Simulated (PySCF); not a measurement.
# C5H7Br: a tour of settings

Aim: see how C5H7Br (`Br/C=C/C1CC1`) answers to the choice of functional, basis, grid and SCF options.

Computed with PySCF 2.14.0, with density-fitted response routines of our own, on a single molecule, in the gas phase or a continuum. Atoms count from 0, in the outputs and in this text.

## (1) Starting geometry

13 atoms, charge 0, multiplicity 1; geometry from: GFN2-xTB.

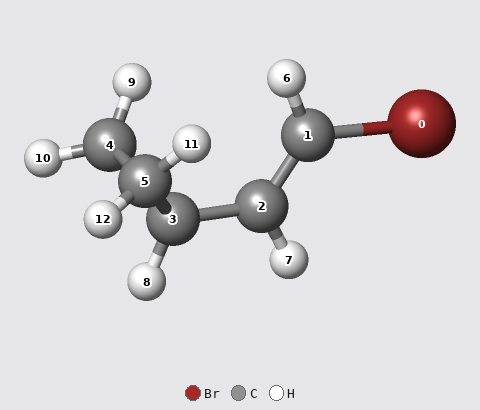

As it starts; bromine red, carbon grey, hydrogen white, atoms numbered.

## (2) Shielding tensors: PBE0/pcSseg-1

What the job is given:

```
{"job": {"kind": "nmr", "xc": "PBE0", "basis": "pcSseg-1"}, "charge": 0, "multiplicity": 1}
Br     3.595788     0.591612     0.513155
C      1.711456     0.491699     0.336240
C      1.103620    -0.566996    -0.177840
C     -0.352294    -0.705851    -0.341722
C     -1.211546     0.486815    -0.685293
C     -1.304893    -0.119115     0.671794
H      1.214110     1.378100     0.693907
H      1.695527    -1.409453    -0.508460
H     -0.643769    -1.650291    -0.782741
H     -0.721528     1.442042    -0.792119
H     -2.027219     0.336447    -1.375789
H     -0.877928     0.414255     1.506731
H     -2.185714    -0.688777     0.924408
```

Level: GIAO PBE0/pcSseg-1 NMR shielding, non-relativistic, gas phase.

Started as:

```
$ OMP_NUM_THREADS=1 python probes_run.py task.json out
```

This one command runs all jobs of the session in turn.

What it wrote:

```text
coarse grid: 50536 points
cycle   1  E = -2767.9731876936  dE = -3.787e-01  |g| = 7.424e-01  |ddm| = 3.365e+00
cycle   2  E = -2767.9648563170  dE =  8.331e-03  |g| = 5.109e-01  |ddm| = 6.091e-01
cycle   3  E = -2767.9966915852  dE = -3.184e-02  |g| = 2.136e-01  |ddm| = 5.488e-01
cycle   4  E = -2768.0076742799  dE = -1.098e-02  |g| = 6.309e-02  |ddm| = 2.307e-01
cycle   5  E = -2768.0085280990  dE = -8.538e-04  |g| = 1.277e-02  |ddm| = 5.689e-02
cycle   6  E = -2768.0085708937  dE = -4.279e-05  |g| = 1.967e-03  |ddm| = 1.559e-02
cycle   7  E = -2768.0085716837  dE = -7.900e-07  |g| = 1.006e-03  |ddm| = 3.039e-03
final grid: 106720 points
cycle   8  E = -2768.0085635197  dE =  2.136e-07  |g| = 1.392e-03  |ddm| = 2.844e-03
cycle   9  E = -2768.0085629811  dE =  5.386e-07  |g| = 1.989e-03  |ddm| = 3.380e-03
cycle  10  E = -2768.0085640356  dE = -1.055e-06  |g| = 9.919e-05  |ddm| = 2.034e-03
cycle  11  E = -2768.0085640371  dE = -1.529e-09  |g| = 1.139e-05  |ddm| = 9.011e-05
cycle  12  E = -2768.0085640371  dE = -2.274e-11  |g| = 7.264e-06  |ddm| = 1.871e-05
converged SCF energy = -2768.0085640371

GIAO shielding tensors (ppm)
atom      isotropic    diamagn.    paramagn.     s11        s22        s33       span
  0 Br    2123.721    3120.686    -996.965   1597.146   1872.240   2901.778   1304.632
  1 C       64.846     252.364    -187.518    -32.974     94.915    132.598    165.571
  2 C       35.467     250.253    -214.786    -78.611     46.247    138.766    217.376
  3 C      173.682     250.502     -76.819    134.908    164.248    221.892     86.984
  4 C      169.843     251.457     -81.614    136.103    170.742    202.684     66.581
  5 C      169.719     251.457     -81.738    135.721    170.767    202.668     66.947
  6 H       26.171      31.037      -4.865     20.281     25.175     33.057     12.776
  7 H       24.684      30.104      -5.420     21.591     22.765     29.697      8.105
  8 H       30.532      31.320      -0.787     23.202     28.279     40.116     16.915
  9 H       31.195      31.478      -0.283     25.707     29.679     38.199     12.492
 10 H       30.728      30.202       0.526     24.941     26.404     40.839     15.897
 11 H       31.209      31.487      -0.278     25.715     29.702     38.208     12.493
 12 H       30.730      30.216       0.514     24.949     26.408     40.833     15.884
```

Wall time 56 s (1 thread of Intel Xeon at 2.70GHz, shared host); peak memory 0.84 GiB.

The references, computed at this level on geometries of the same kind, shield at (ppm): 1H TMS 31.72, 13C TMS 186.9, 79Br HBr 2622. Their shielding less the atom's gives the shift. The references are single molecules in the gas phase. Atoms listed in one row are averaged.

```tsv
atoms	environment	σ (ppm)	δ (ppm)	δ scaled to CDCl3
C2	alkene CH	35.5	151.5	145.9
C1	alkene CH	64.8	122.1	102.4
C4, C5	three-membered-ring carbon	169.8	17.1	14.8
C3	three-membered-ring carbon	173.7	13.2	11.0
H7	hydrogen on an alkene CH	24.68	7.03	6.74
H6	hydrogen on an alkene CH	26.17	5.55	5.33
H8	hydrogen on a three-membered-ring carbon	30.53	1.18	1.22
H10, H12	hydrogen on a three-membered-ring carbon	30.73	0.99	1.04
H9, H11	hydrogen on a three-membered-ring carbon	31.20	0.52	0.59
Br0	bromine bonded to C	2124	498	–
```

The scaled column applies a straight-line fit of computed shieldings to shifts measured in CDCl3, with any fitted terms for Cl, Br or S neighbours (root-mean-square error 0.16 ppm for H, 1.9 ppm for C).

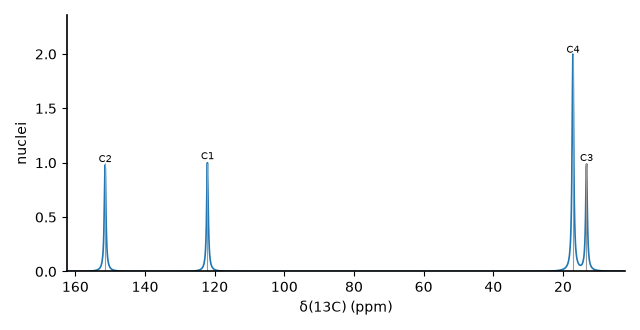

13C lines at the computed shifts, without couplings. Lines are broadened to a width of 0.55 ppm (Lorentzian).

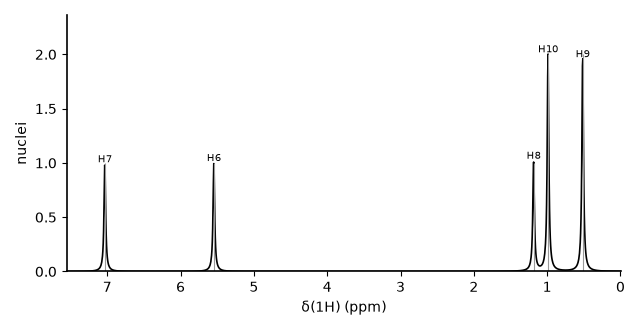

1H lines at the computed shifts, without couplings. Lines are broadened to a width of 0.03 ppm (Lorentzian).

The run also stored atomic charges by several schemes (e):

```tsv
atoms	Mulliken	IAO	Hirshfeld	ESP fit
Br0	-0.11	0.00	-0.04	-0.05
C1	-0.20	-0.24	-0.06	-0.43
C2	0.02	-0.14	-0.05	0.06
C3	-0.27	-0.14	-0.04	-0.13
C4, C5	-0.18	-0.28	-0.08	-0.31
```

Mulliken charges:

Br0 -0.11; C1 -0.20; C2 0.02; C3 -0.27; C4 -0.18; C5 -0.18; H6 0.14; H7 0.12; H8 0.12; H9 0.14; H10 0.13; H11 0.14; H12 0.13

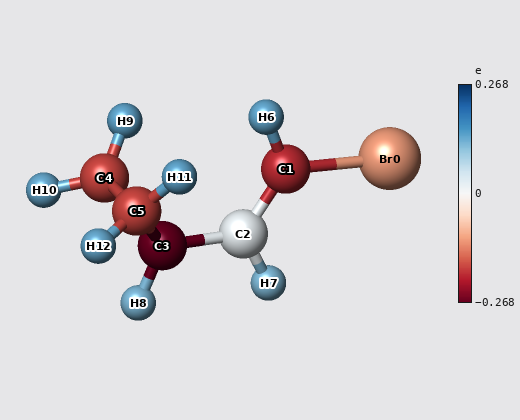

Mulliken charges, as colours on the atoms.

Mayer bond orders: Br0–C1 1.04, C1–C2 1.80, C2–C3 1.07, C3–C4 0.93, C4–C5 0.98, C5–C3 0.92.

Ring of atoms C3, C4, C5: NICS(0) -43.4, NICS(1) -7.9, NICS(1)zz -24.0 ppm (means of both faces).

In rings of three or four atoms NICS is ruled by the nearby σ bonds, so it says little on aromaticity.

The fields below are evaluated on a grid from the run's orbitals.

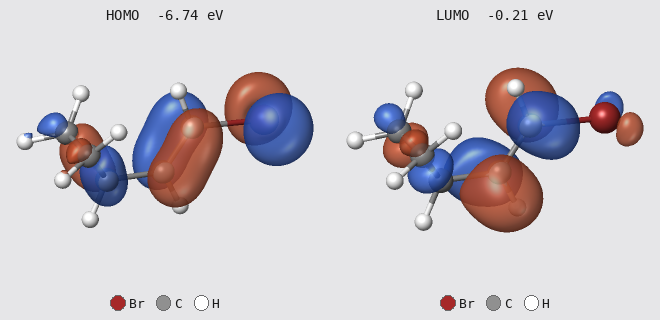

Frontier orbitals at PBE0/pcSseg-1; each surface holds 70 % of the orbital's density, blue and red mark the sign.

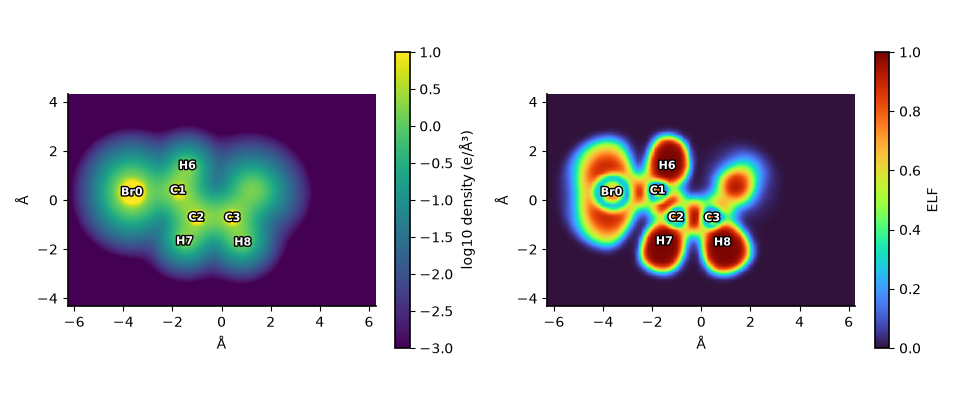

Density (left) and ELF (right) in a plane through or near 7 of the atoms.

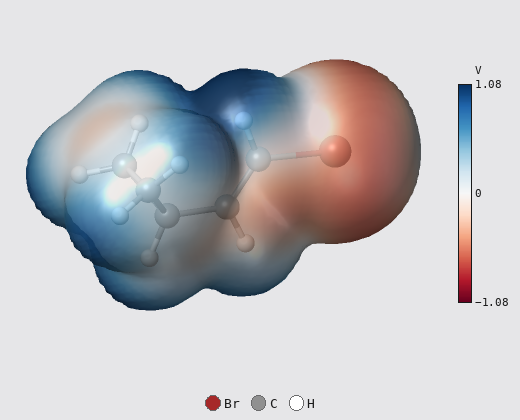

The potential that a unit positive charge feels on the 0.002 e/bohr³ surface, from -0.68 V near Br0 to 1.08 V near H6.

## (3) TDDFT and polarisability: PBE0/def2-SVPD

Settings changed since step 2:

```diff
@@ -1,2 +1,2 @@
-{"job": {"kind": "nmr", "xc": "PBE0", "basis": "pcSseg-1"}, "charge": 0, "multiplicity": 1}
+{"job": {"kind": "uv", "xc": "PBE0", "basis": "def2-SVPD", "nstates": 6, "ntriplets": 2}, "charge": 0, "multiplicity": 1}
 Br     3.595788     0.591612     0.513155
```

With the program's defaults for keys left out, this is: TDDFT PBE0/def2-SVPD, vertical, gas phase, core orbitals frozen in the response.

What it wrote:

```text
coarse grid: 50536 points
cycle   1  E = -2767.8463995170  dE = -2.915e-01  |g| = 3.093e-01  |ddm| = 6.808e+00
cycle   2  E = -2767.8369214505  dE =  9.478e-03  |g| = 3.637e-01  |ddm| = 1.605e+00
cycle   3  E = -2767.8705611272  dE = -3.364e-02  |g| = 7.920e-02  |ddm| = 7.411e-01
cycle   4  E = -2767.8719820636  dE = -1.421e-03  |g| = 3.347e-02  |ddm| = 2.403e-01
cycle   5  E = -2767.8722562310  dE = -2.742e-04  |g| = 5.820e-03  |ddm| = 8.156e-02
cycle   6  E = -2767.8722659555  dE = -9.725e-06  |g| = 1.957e-03  |ddm| = 1.689e-02
final grid: 106720 points
cycle   7  E = -2767.8722598976  dE =  3.218e-07  |g| = 2.345e-03  |ddm| = 1.364e-02
cycle   8  E = -2767.8722586516  dE =  1.246e-06  |g| = 3.217e-03  |ddm| = 9.885e-03
cycle   9  E = -2767.8722610113  dE = -2.360e-06  |g| = 4.144e-04  |ddm| = 6.383e-03
cycle  10  E = -2767.8722610520  dE = -4.074e-08  |g| = 7.051e-05  |ddm| = 1.071e-03
cycle  11  E = -2767.8722610533  dE = -1.278e-09  |g| = 7.844e-06  |ddm| = 1.655e-04
cycle  12  E = -2767.8722610533  dE =  0.000e+00  |g| = 3.198e-06  |ddm| = 2.873e-05
converged SCF energy = -2767.8722610533

Static polarisability (au): isotropic 81.288, principal 63.419 68.775 111.669

Singlet excitations
state   eV       nm        f      main configurations
  1   5.3441    232.0   0.00138   H->L+1 0.97
  2   5.7953    213.9   0.35143   H->L 0.96
  3   6.4352    192.7   0.00050   H-1->L 0.99
  4   6.5771    188.5   0.00019   H->L+2 0.95
  5   6.6322    186.9   0.00063   H-1->L+1 0.96
  6   6.7082    184.8   0.00033   H->L+3 0.92

Triplet excitations (Tamm-Dancoff, eV): 3.7871 4.8685
```

Wall time 59 s (1 thread of Intel Xeon at 2.70GHz, shared host); peak memory 0.81 GiB.

Frontier orbitals and where they lie:

```tsv
orbital	eV	atoms
HOMO−3	-8.95	Br0 45 %, C3 16 %, C1 12 %
HOMO−2	-8.88	C5 31 %, C4 31 %, C3 14 %
HOMO−1	-8.15	Br0 84 %, C1 10 %
HOMO	-6.77	Br0 32 %, C1 24 %, C2 19 %
LUMO	-0.32	C2 32 %, C1 31 %, Br0 9 %
LUMO+1	0.02	Br0 58 %, C1 20 %, C2 5 %
LUMO+2	0.92	Br0 27 %, H6 13 %, C1 10 %
```

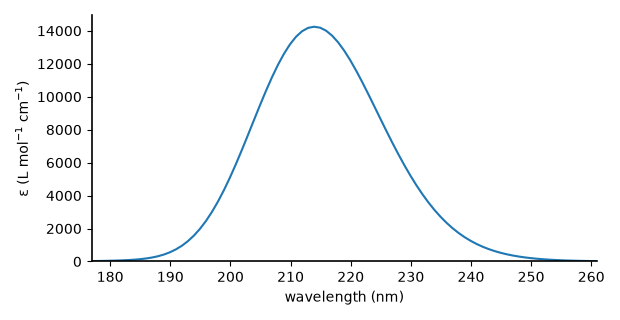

Absorption spectrum: each of the 6 states is a Gaussian band of 0.4 eV half-width at 1/e. Beyond the last state computed it falls off for lack of states.

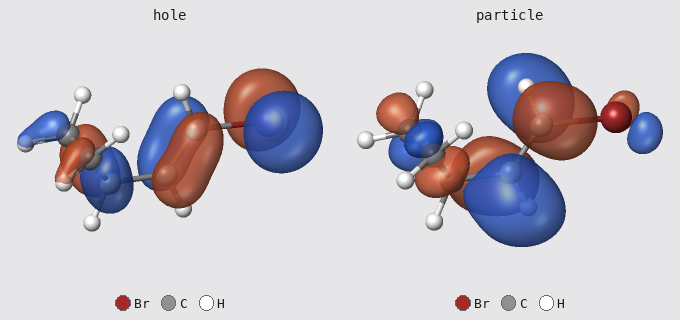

Leading natural transition orbitals of singlet state 2: the electron leaves the hole (left) for the particle orbital (right).

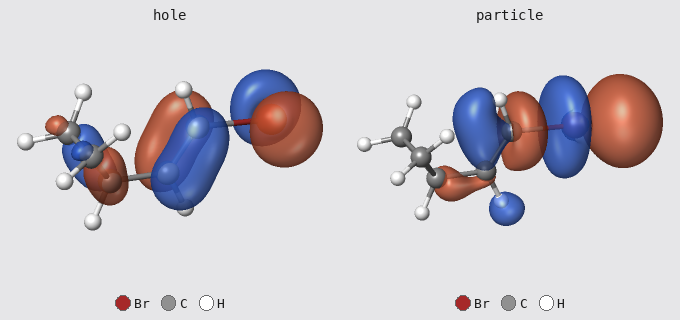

Leading natural transition orbitals of singlet state 1: the electron leaves the hole (left) for the particle orbital (right).

Ground-state properties from the same run:

```tsv
property	computed
dipole moment (D)	2.39
polarisability (Å³)	12.05
HOMO–LUMO gap (eV)	6.45
−ε(HOMO) (eV)	6.77
```

(Part 1 of 2 ends here.)
